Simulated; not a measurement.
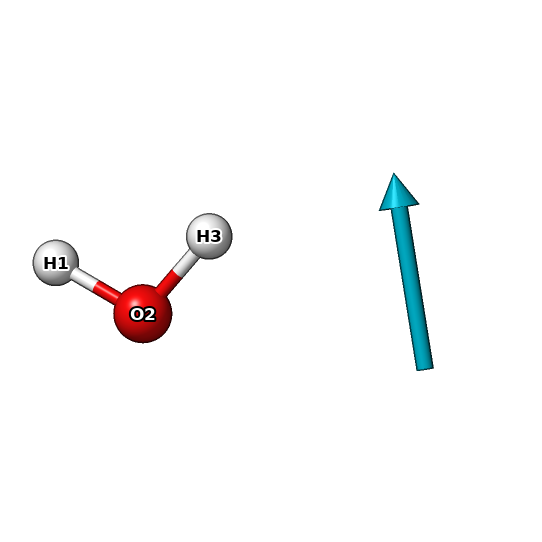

The arrow beside the molecule shows the direction of the dipole moment, from the negative to the positive end (its length means nothing). The computed structure is the end point of a PBE0-D4/def2-TZVP optimisation. Level of theory: RKS PBE0-D4/def2-TZVP.

> Estimate the dipole moment.

2.07 D; it points from the side of O2 to the side of H1, H3 (the outermost atoms at the two ends).

Timing: the PBE0-D4/def2-TZVP relaxation behind this (3 atoms in its input) needed 0.45 s of wall time on 4 threads of Arm Neoverse V2. The host was shared, so the time is rough. The program was a development build.
